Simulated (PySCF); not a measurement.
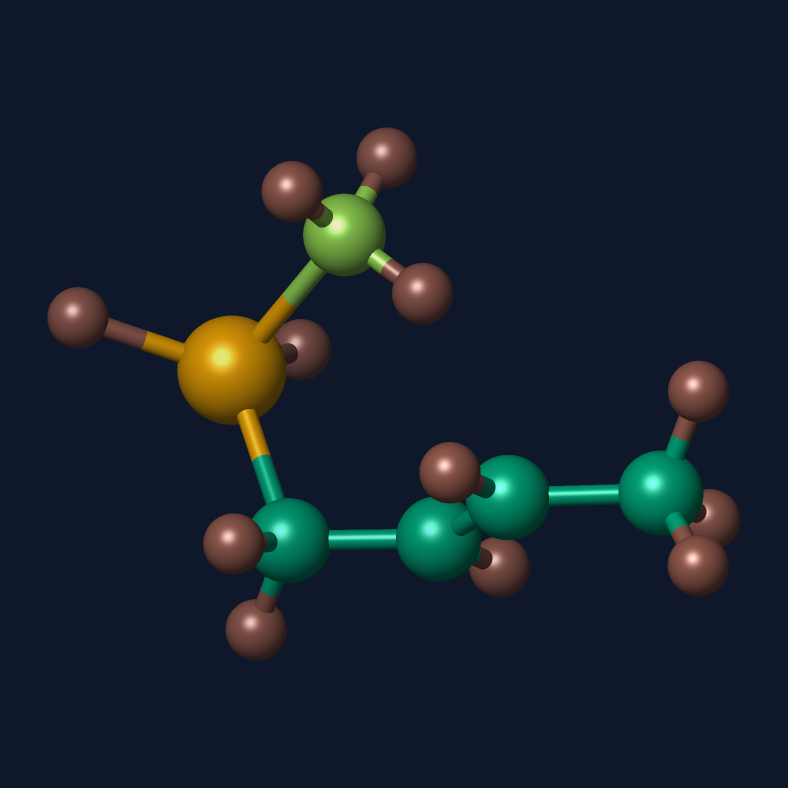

The picture shows a molecular structure as a ball-and-stick model. Every bond is drawn as one stick, whatever its order. Colours: carbon teal, aluminium orange, nitrogen green, hydrogen brown.

The computed structure is the end point of a PBE0-D3(BJ)/def2-SVP optimisation. No frequency run is at hand to confirm it as a minimum.

Which formula does it have?

C₄H₁₂AlN, 18 atoms: 4 carbon, 12 hydrogen, 1 aluminium and 1 nitrogen.

Name functional groups in it.

Among them: alkene.

How many bonds of each kind are drawn?

7 C–H, 3 C–C, 3 N–H, 2 Al–H, 1 C–Al, 1 Al–N.

What is the point group of this geometry?

C1.

Give a SMILES string for it.

C/C=C/[CH2][AlH2-][NH3+]

Cost: the PBE0-D3(BJ)/def2-SVP geometry optimisation behind this (18 atoms in its input) needed 2.2 min (wall time) on one thread (processor not recorded).
